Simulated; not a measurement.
## Run report: H₂O, geometry relaxation

The run: geometry relaxation of H₂O (molecule in a box, 3 atoms in the cell). Method and program: DFT PBE, scalar-relativistic, plane waves, PAW, no spin polarisation.

Figures and captions count atoms from 1; the log counts them from 0 in places.

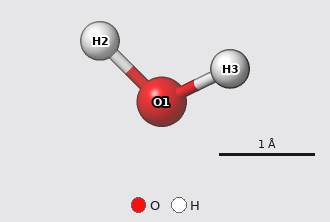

The starting structure (ball-and-stick view of the molecule without its box, seen at a tilt; atoms are numbered from 1 in the order of the input). Bond lengths as drawn: H–O 0.92 to 0.97 Å.

Key numbers

- outcome: converged
- electrons treated: 8
- free energy: −599.2207 eV
- Fermi energy: −4.073 eV
- gap on the k-point mesh: 6.25 eV
- final volume: 3720.00 Å³
- largest force (length of the vector) at the end: 0.003 eV/Å
- hardware: 1 thread of Intel Xeon @ 2.50GHz (Skylake/Cascade Lake), 192 GiB of memory available, shared host
- wall time: 81 s
- peak memory: 1.5 GiB

Input file
```yaml
crystal:
  lattice:
    - [15.0, 0.0, 0.0]
    - [0.0, 15.5, 0.0]
    - [0.0, 0.0, 16.0]
  atoms:
    - { symbol: O, position: [0.5011452656, 0.4800741017, 0.484552565] }
    - { symbol: H, position: [0.5482155136, 0.5110123779, 0.5060858564] }
    - { symbol: H, position: [0.4506392208, 0.5089135204, 0.5093615786] }
  symmetry: { detect: false }
basis:
  ecutwfc: 420
kpoints:
  mp_grid: { grid: [1, 1, 1] }
hamiltonian:
  xc: pbe
scf:
  occupations: { method: gaussian, width: 0.005 }
output:
  forces: true
  eigenvalues: true
relax:
  adjacent_minimum: "off"
  f_tol: 0.01
  max_steps: 80
```

Launch command:
```bash
dft run input.yaml --threads 1 --pin off --max-ram 2560MiB --backend cpu --events-out ev --progress --plain --runs-dir out
```

Log
```
Engine: dft, x86_64-unknown-linux-gnu
Pseudopotentials: kind: paw
Pseudopotential: O, paw, valence charge 6, recommended cutoff 420 eV (normal), O.paw
Pseudopotential: H, paw, valence charge 1, recommended cutoff 420 eV (normal), H.paw
Functional definition: PBE
  parameter kappa = 0.804
  parameter beta = 0.06672455060314922
  exchange = pbe_x(kappa = kappa, mu = beta*pi^2/3)
  correlation = pbe_c(beta = beta)
Crystal: 3 atoms, lattice volume = 3720.000 Å³
Basis set: ecut = 420 eV, 72689 PW (Γ), exchange–correlation on 216×216×216 points (8 copies of the dense FFT grid, shifted against one another)
Bands: 8, of which v1, the nominal top of the filled ones, is band 4 counted from 1 (3 counted from 0)
Symmetry: 1 space group operations
k-points: 1
Non-local potential: O, projectors of the file, l = 0: 2, l = 1: 2, l = 2: 1
Non-local potential: H, projectors of the file, l = 0: 2, l = 1: 1
PAW form: soft (Blöchl's): semilocal exchange-correlation on the pseudo side does not see the compensation charge
PAW one-centre angular grid: O, 110 points (default); XC on 64 Gauss nodes
PAW one-centre angular grid: H, 110 points (default); XC on 64 Gauss nodes
Initial density: superposition of atomic densities (neutral atoms: chi_scale 0, normalization atom), corrected by the library's trained network
Initial wavefunctions: pseudopotential atomic-orbital guess
Functional: x = pbe(κ = 0.804, μ = 0.2195149727645171), c = pbe(β = 0.06672455060314922)
SCF iter   1: F=—  HF=-599.147163 eV  |F-HF|=—  |Δ(HF+E_count)|=         —  Δρ=1.62e-4  dr2=1.70e-3  ethr=1.77e-3  ⟨swp⟩=9.0  Hψ=93  notcnv=0
preconditioner: auto → Resta (q_TF=auto, 0.980 Å⁻¹)  ε∞=1.0  [insulator: Δε(μ)=6.357 eV  Ē_g=9.928 eV  σ=0.005 eV  W_gap=1.00  n_scr=64 (ndim 8)  ℏωp=1.5 eV  f_vac=0.957  D(μ)=0.00/eV (n_scr^D=0)  ε∞_Penn≈1.0  vacuum switching on, ρ_ref=7.1e-3 e/Å³]
SCF iter   2: F=—  HF=-599.147461 eV  |F-HF|=—  |Δ(HF+E_count)|=   2.99e-4  Δρ=7.85e-5  dr2=2.13e-4  ethr=2.12e-5  ⟨swp⟩=6.0  Hψ=32  notcnv=0
SCF iter   3: F=—  HF=-599.148083 eV  |F-HF|=—  |Δ(HF+E_count)|=   6.22e-4  Δρ=3.98e-5  dr2=5.99e-5  ethr=2.67e-6  ⟨swp⟩=7.0  Hψ=30  notcnv=0
SCF iter   4: F=—  HF=-599.148218 eV  |F-HF|=—  |Δ(HF+E_count)|=   1.35e-4  Δρ=1.09e-5  dr2=3.11e-6  ethr=7.49e-7  ⟨swp⟩=10.0  Hψ=33  notcnv=0
iter 5 did not close the SCF: its close was put off for the readings that it lacked (scf_convergence_deferred on its scf_iter line)
SCF iter   5: F=-599.148242 eV  HF=-599.148240 eV  |F-HF|=2.52e-6  |Δ(HF+E_count)|=   2.19e-5  Δρ=2.87e-6  dr2=1.06e-7  ethr=3.88e-8  ⟨swp⟩=8.0  Hψ=37  notcnv=0
iter 6 did not close the SCF: its close was put off until two iterations running show no level that it waits for move by more than its bar (scf_convergence_deferred on its scf_iter line)
SCF iter   6: F=-599.148242 eV  HF=-599.148242 eV  |F-HF|=6.65e-9  |Δ(HF+E_count)|=   2.54e-6  Δρ=3.96e-7  dr2=4.35e-9  ethr=1.33e-9  ⟨swp⟩=7.0  Hψ=72  notcnv=0
iter 7 did not close the SCF: its close was put off until two iterations running show no level that it waits for move by more than its bar (scf_convergence_deferred on its scf_iter line)
SCF iter   7: F=-599.148242 eV  HF=-599.148242 eV  |F-HF|=3.31e-9  |Δ(HF+E_count)|=   5.49e-9  Δρ=7.19e-8  dr2=8.88e-11  ethr=5.43e-11  ⟨swp⟩=4.0  Hψ=41  notcnv=0
SCF iter   8: F=-599.148242 eV  HF=-599.148242 eV  |F-HF|=7.84e-12  |Δ(HF+E_count)|=   3.35e-9  Δρ=2.05e-8  dr2=1.17e-11  ethr=1.11e-12  ⟨swp⟩=4.0  Hψ=44  notcnv=0
SCF 1 converged in 8 iterations: F = -599.148242 eV  dr2 = 1.17e-11
  greatest PAW one-centre occupation: 0.872 electrons in one spin orbital (limit 2), on the O atom at site 0 (counted from 0), in its partial waves of l = 0
relax step   1: F+E_penalty+E_count = -599.14824232 eV  Δ(F+E_penalty+E_count) = +0.000e0 eV  max|allowed force component| = 2.397e0 eV/Å  Δτ_max = 0.0000 Å  (8 SCF iters, dr2 threshold 2.50e-6 eV, accepted)
Initial density: handed on by an earlier stage of this run
Initial wavefunctions: those handed on with the density
iter 1 solved again at ethr=2.28e-4 eV; its pass at ethr=3.10e-3 eV (dr2=1.83e-2 eV) is discarded
SCF iter   1: F=—  HF=-599.222130 eV  |F-HF|=—  |Δ(HF+E_count)|=         —  Δρ=9.49e-4  dr2=2.00e-2  ethr=2.28e-4  ⟨swp⟩=1.0  Hψ=47  notcnv=0
preconditioner: auto → Resta (q_TF=auto, 0.980 Å⁻¹)  ε∞=1.0  [insulator: Δε(μ)=6.155 eV  Ē_g=9.710 eV  σ=0.005 eV  W_gap=1.00  n_scr=64 (ndim 8)  ℏωp=1.5 eV  f_vac=0.969  D(μ)=0.00/eV (n_scr^D=0)  ε∞_Penn≈1.0  vacuum switching on, ρ_ref=6.8e-3 e/Å³]
SCF iter   2: F=—  HF=-599.218036 eV  |F-HF|=—  |Δ(HF+E_count)|=   4.09e-3  Δρ=4.50e-4  dr2=4.62e-3  ethr=2.28e-4  ⟨swp⟩=3.0  Hψ=16  notcnv=0
SCF iter   3: F=—  HF=-599.216983 eV  |F-HF|=—  |Δ(HF+E_count)|=   1.05e-3  Δρ=1.65e-4  dr2=3.13e-4  ethr=5.78e-5  ⟨swp⟩=3.0  Hψ=15  notcnv=0
SCF iter   4: F=—  HF=-599.217088 eV  |F-HF|=—  |Δ(HF+E_count)|=   1.05e-4  Δρ=4.75e-5  dr2=2.48e-5  ethr=3.91e-6  ⟨swp⟩=6.0  Hψ=22  notcnv=0
SCF iter   5: F=-599.217110 eV  HF=-599.217109 eV  |F-HF|=5.33e-7  |Δ(HF+E_count)|=   2.12e-5  Δρ=5.18e-6  dr2=3.79e-7  ethr=3.10e-7  ⟨swp⟩=15.0  Hψ=73  notcnv=0
SCF 2 converged in 5 iterations: F = -599.217110 eV  dr2 = 3.79e-7
  greatest PAW one-centre occupation: 0.870 electrons in one spin orbital (limit 2), on the O atom at site 0 (counted from 0), in its partial waves of l = 0
relax step   2: F+E_penalty+E_count = -599.21710957 eV  Δ(F+E_penalty+E_count) = -6.887e-2 eV  max|allowed force component| = 4.913e-1 eV/Å  Δτ_max = 0.0297 Å  (5 SCF iters, dr2 threshold 1.00e-4 eV, accepted)
SCF iter   1: F=—  HF=-599.220817 eV  |F-HF|=—  |Δ(HF+E_count)|=         —  Δρ=2.36e-4  dr2=1.08e-3  ethr=3.80e-4  ⟨swp⟩=4.0  Hψ=31  notcnv=0
preconditioner: auto → Resta (q_TF=auto, 0.980 Å⁻¹)  ε∞=1.0  [insulator: Δε(μ)=6.221 eV  Ē_g=9.798 eV  σ=0.005 eV  W_gap=1.00  n_scr=64 (ndim 8)  ℏωp=1.5 eV  f_vac=0.969  D(μ)=0.00/eV (n_scr^D=0)  ε∞_Penn≈1.0  vacuum switching on, ρ_ref=7.0e-3 e/Å³]
SCF iter   2: F=—  HF=-599.220686 eV  |F-HF|=—  |Δ(HF+E_count)|=   1.32e-4  Δρ=1.03e-4  dr2=1.79e-4  ethr=1.35e-5  ⟨swp⟩=3.0  Hψ=28  notcnv=0
SCF iter   3: F=—  HF=-599.220681 eV  |F-HF|=—  |Δ(HF+E_count)|=   4.91e-6  Δρ=4.80e-5  dr2=3.64e-5  ethr=2.24e-6  ⟨swp⟩=2.0  Hψ=15  notcnv=0
SCF iter   4: F=-599.220693 eV  HF=-599.220690 eV  |F-HF|=2.91e-6  |Δ(HF+E_count)|=   9.45e-6  Δρ=1.52e-5  dr2=2.85e-6  ethr=1.89e-7  ⟨swp⟩=14.0  Hψ=63  notcnv=0
SCF 3 converged in 4 iterations: F = -599.220693 eV  dr2 = 2.85e-6
  greatest PAW one-centre occupation: 0.869 electrons in one spin orbital (limit 2), on the O atom at site 0 (counted from 0), in its partial waves of l = 0
relax step   3: F+E_penalty+E_count = -599.22069321 eV  Δ(F+E_penalty+E_count) = -3.584e-3 eV  max|allowed force component| = 2.771e-2 eV/Å  Δτ_max = 0.0111 Å  (4 SCF iters, dr2 threshold 1.51e-5 eV, accepted)
SCF iter   1: F=—  HF=-599.220725 eV  |F-HF|=—  |Δ(HF+E_count)|=         —  Δρ=2.70e-5  dr2=1.55e-5  ethr=7.94e-7  ⟨swp⟩=2.0  Hψ=32  notcnv=0
preconditioner: auto → Resta (q_TF=auto, 0.980 Å⁻¹)  ε∞=1.0  [insulator: Δε(μ)=6.241 eV  Ē_g=9.839 eV  σ=0.005 eV  W_gap=1.00  n_scr=64 (ndim 8)  ℏωp=1.5 eV  f_vac=0.969  D(μ)=0.00/eV (n_scr^D=0)  ε∞_Penn≈1.0  vacuum switching on, ρ_ref=7.0e-3 e/Å³]
SCF iter   2: F=—  HF=-599.220710 eV  |F-HF|=—  |Δ(HF+E_count)|=   1.58e-5  Δρ=1.29e-5  dr2=3.99e-6  ethr=1.94e-7  ⟨swp⟩=3.0  Hψ=26  notcnv=0
SCF iter   3: F=—  HF=-599.220709 eV  |F-HF|=—  |Δ(HF+E_count)|=   6.37e-7  Δρ=5.20e-6  dr2=2.68e-7  ethr=4.98e-8  ⟨swp⟩=2.0  Hψ=11  notcnv=0
SCF iter   4: F=-599.220710 eV  HF=-599.220709 eV  |F-HF|=6.48e-8  |Δ(HF+E_count)|=   3.94e-7  Δρ=1.23e-6  dr2=1.26e-8  ethr=1.25e-9  ⟨swp⟩=11.0  Hψ=57  notcnv=0
SCF 4 converged in 4 iterations: F = -599.220710 eV  dr2 = 1.26e-8
relax step   4: F+E_penalty+E_count = -599.22070954 eV  Δ(F+E_penalty+E_count) = -1.633e-5 eV  max|allowed force component| = 1.822e-3 eV/Å  Δτ_max = 0.0008 Å  (4 SCF iters, accepted)
```

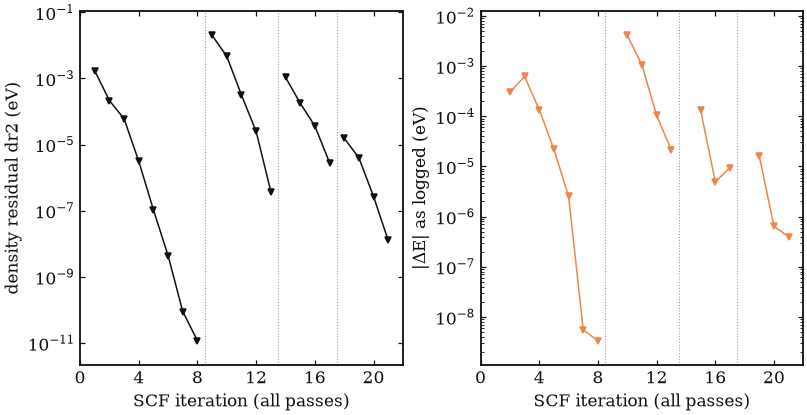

Convergence of the self-consistent field: density residual dr2 and size of the energy change against the SCF iteration. The dotted lines part the SCF passes of the relaxation: geometry steps, rejected trials and re-solves on a re-selected basis. The passes take 8, 5, 4 and 4 iterations.

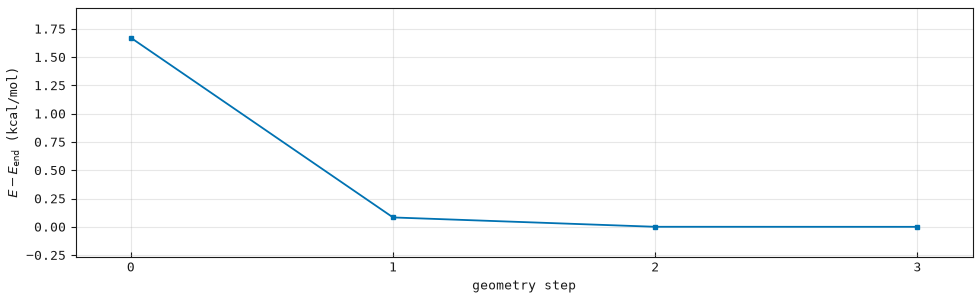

Progress of the relaxation, step by step (the first geometry is step 0 here and step 1 in the log).

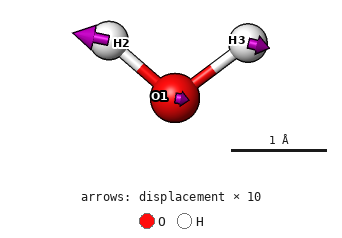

The starting structure with the displacements as pink arrows, magnified 10 times (ball-and-stick view of the molecule without its box, seen on its broad side). The two geometries are laid on each other by the best rigid fit. H2 moves most after the best rigid fit: 0.040 Å. Largest moves by element: H 0.040 Å, O 0.016 Å. Distances before and after: O1–H2 0.920 → 0.970 Å, O1–H3 0.965 → 0.970 Å. Among the angles that change: H2–O1–H3 101.9° → 104.0°. After 3 geometry steps the energy has fallen by 1.67 kcal/mol. The largest force component goes from 2.4 to 0.0018 eV/Å. (Atoms are counted from 1 in the order of the input.)

```
SCF converged after 4 iterations
Free energy (F): -599.220710 eV
Harris-Foulkes:  -599.220709 eV  (|F-HF|=6.48e-8)
Internal energy: -599.220710 eV  (E = F + TS)
E sigma→0 (E₀):  -599.220710 eV
Fermi energy:    -4.072630 eV
--- Per-component energies (eV) ---
  E_band       = -109.589137
  E_kinetic    = 202.139219
  E_local      = -1202.487897  (includes V_loc(G=0)·N_el)
  E_nonlocal   = 51.643297
  E_hartree    = 496.200702
  E_xc         = -90.561896
  E_vxc        = -115.658967  (∫ρ·V_xc dr)
  E_paw        = -159.628516  (= ΣΔE_a)
  E_vpaw       = -37.626486  (= ΣTr[D̂ρ^β])
  E_aug_tail   = -0.000064  (compensation charges beyond the density's cutoff)
  E_ewald      = 103.474445
  E_smearing   = -0.000000  (= −TS)
  E_closure    = 0.000000  (closes the sum)
  Σ components = -599.220710   (vs F -599.220710, Δ=0.00e0)
--- Forces (eV/Å), atoms counted from 1 ---
  atom   1  O     -0.00030880     0.00181662     0.00177049
  atom   2  H      0.00011749    -0.00081345    -0.00083137
  atom   3  H      0.00021877    -0.00101803    -0.00095435
  max |Σ_I F_I| component: 2.75e-5 eV/Å
--- Band table (eV) ---
  k-point 0: bands = ["-25.2532", "-13.0352", "-9.3110", "-7.1952", "-0.9500", "0.1014", "0.3729", "0.4795"]
--- Relaxed structure (4 steps of the walk, 4 accepted, 0 SCFs on fresh bases) ---
  F+E_penalty+E_count = -599.22070954 eV   max|allowed force component| = 1.822e-3 eV/Å
  atoms:
    - { symbol: O, position: [0.5000921037548107, 0.47993446699683273, 0.48449847094095977] }
    - { symbol: H, position: [0.5508549009189777, 0.5114516405091661, 0.5062921500989732] }
    - { symbol: H, position: [0.44905299532621146, 0.508613892494001, 0.5092093789600669] }
```

Trajectory as extended XYZ (Å, eV, eV/Å), 4 frames, from step=1 to step=4
```
3
Lattice="15.0000 0.0000 0.0000 0.0000 15.5000 0.0000 0.0000 0.0000 16.0000" Properties=species:S:1:pos:R:3:forces:R:3 step=1 energy=-599.14824
O     7.5172    7.4411    7.7528   -2.0374  -1.3118  -0.9365
H     8.2232    7.9207    8.0974    2.3967   1.3545   0.9515
H     6.7596    7.8882    8.1498   -0.3593  -0.0428  -0.0150
3
Lattice="15.0000 0.0000 0.0000 0.0000 15.5000 0.0000 0.0000 0.0000 16.0000" Properties=species:S:1:pos:R:3:forces:R:3 step=2 energy=-599.21711
O     7.5049    7.4380    7.7510   -0.3968  -0.2069  -0.1434
H     8.2521    7.9267    8.1006    0.4914   0.2355   0.1613
H     6.7430    7.8853    8.1484   -0.0942  -0.0289  -0.0181
3
Lattice="15.0000 0.0000 0.0000 0.0000 15.5000 0.0000 0.0000 0.0000 16.0000" Properties=species:S:1:pos:R:3:forces:R:3 step=3 energy=-599.22069
O     7.5013    7.4396    7.7525    0.0069  -0.0276  -0.0221
H     8.2632    7.9272    8.1004    0.0054   0.0121   0.0091
H     6.7355    7.8832    8.1471   -0.0123   0.0158   0.0131
3
Lattice="15.0000 0.0000 0.0000 0.0000 15.5000 0.0000 0.0000 0.0000 16.0000" Properties=species:S:1:pos:R:3:forces:R:3 step=4 energy=-599.22071
O     7.5014    7.4390    7.7520   -0.0003   0.0018   0.0018
H     8.2628    7.9275    8.1007    0.0001  -0.0008  -0.0008
H     6.7358    7.8835    8.1473    0.0002  -0.0010  -0.0010
```
